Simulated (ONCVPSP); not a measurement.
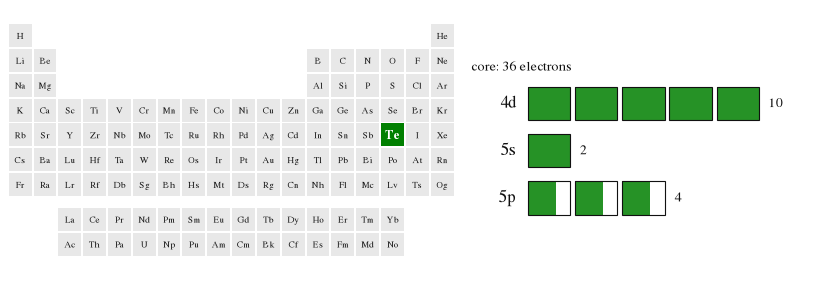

Figure 1. Left, the place of tellurium in the periodic table; right, the valence shells of the reference configuration: a box for each of the 2l + 1 orbitals, shaded by the share of the shell that is filled, with the electron count at the right.

## Pseudopotential generation, with input and output: Te

- system: tellurium (Te, Z = 52), core [Kr], reference valence 4d10 5s2 5p4, valence charge 16.
- method: ONCV potential, PBE, scalar-relativistic, made with ONCVPSP 4.0.1

### The input
```
# ATOM AND REFERENCE CONFIGURATION
# atsym  z   nc   nv     iexc    psfile
  Te 52.00    8    3        4      upf
#
#   n    l    f
    1    0    2.00
    2    0    2.00
    2    1    6.00
    3    0    2.00
    3    1    6.00
    3    2   10.00
    4    0    2.00
    4    1    6.00
    4    2   10.00
    5    0    2.00
    5    1    4.00
#
# PSEUDOPOTENTIAL AND OPTIMIZATION
# lmax
    2
#
#   l,   rc,      ep,       ncon, nbas, qcut
    0    1.75    0.00    3    7    4.00
    1    2.15    0.00    3    6    4.40
    2    1.45    0.00    4    8   12.60
#
# LOCAL POTENTIAL
# lloc, lpopt,  rc(5),   dvloc0
    4    3    1.35    0.00
#
# VANDERBILT-KLEINMAN-BYLANDER PROJECTORs
# l, nproj, debl
    0    3    1.40
    1    3    3.90
    2    2    0.60
#
# MODEL CORE CHARGE
# icmod, fcfact, rcfact
    4    0.50    0.00
#
# LOG DERIVATIVE ANALYSIS
# epsh1, epsh2, depsh
   -3.00    5.00    0.02
#
# OUTPUT GRID
# rlmax, drl
    6.00    0.01
#
# TEST CONFIGURATIONS
# ncnf
    4
# nvcnf
#   n    l    f
    3
    4    2   10.00
    5    0    2.00
    5    1    3.00
#
    3
    4    2   10.00
    5    0    2.00
    5    1    2.00
#
    3
    4    2   10.00
    5    0    2.00
    5    1    1.00
#
    3
    4    2   10.00
    5    0    1.00
    5    1    5.00
#
```

Hardware: 1 CPU thread, shared host.

Command:
```bash
oncvpsp.x < Te.dat > Te.out
```

### The program's output (extracts)
```
ONCVPSP  (Optimized Norm-Conservinng Vanderbilt PSeudopotential)
scalar-relativistic version 4.0.1

#   n    l    f        energy (Ha)
    1    0    2.00    -1.1623554E+03
    2    0    2.00    -1.7824669E+02
    2    1    6.00    -1.6000618E+02
    3    0    2.00    -3.5471808E+01
    3    1    6.00    -2.9543182E+01
    3    2   10.00    -2.0581524E+01
    4    0    2.00    -6.0411404E+00
    4    1    6.00    -4.2044566E+00
    4    2   10.00    -1.5307180E+00
    5    0    2.00    -5.5523108E-01
    5    1    4.00    -2.1877984E-01

Reference configufation results
  iterations    25
  all-electron total energy (Ha)   -6.79448158D+03

Begin loop to  construct optimized pseudo wave functions
and semi-local pseudopoentials for all angular momenta

   Wellstate for l =  0  n =  6
     eigenvalue =   0.8448
     asymptotic potential =   1.3448
     half-point radius =  3.3690

   Wellstate for l =  0  n =  7
     eigenvalue =   2.2448
     asymptotic potential =   2.7448
     half-point radius =  3.7069

Calculating optimized projector #   1

 for l=   0

    Fraction of norm inside rc  0.345013
    Optimizing pswf for qcut=   3.99 a_B^-1,  ecut=   7.96 Ha
    Residual kinetic energy error=  6.76D-04 Ha
 ERROR pspot:  first pseudo wave function has node,          program will stop
 ERROR pspot: try changing psp parameters for this l
```

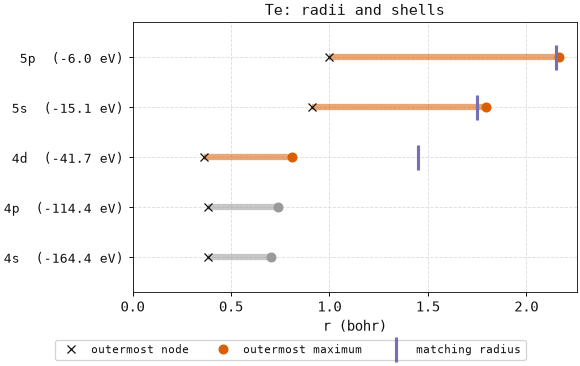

Figure 2. Outer shells of the all-electron reference atom: each bar runs from the outermost node (or the nucleus) to the outermost maximum of u(r); the tick is the radius chosen for the pseudo-wave. Shells without a tick have no pseudo-wave of their own. Levels, nodes and maxima are from ld1.x, scalar-relativistic.

- Radii against the shells: 4d: 1.45 bohr, outside the maximum; 5s: 1.75 bohr, between node and maximum; 5p: 2.15 bohr, between node and maximum.

### What the run reported

- outcome: ended with an error

### What went wrong

The generator stopped with the message “ERROR pspot: first pseudo wave function has node, program will stop”. In words: the optimised pseudo-wave of the first projector has a node, so the radial equation cannot be inverted for a potential. It was at work on the s channel when it stopped.

The ONCVPSP run behind this lasted 0.33 s of wall time on one thread (processor not recorded).
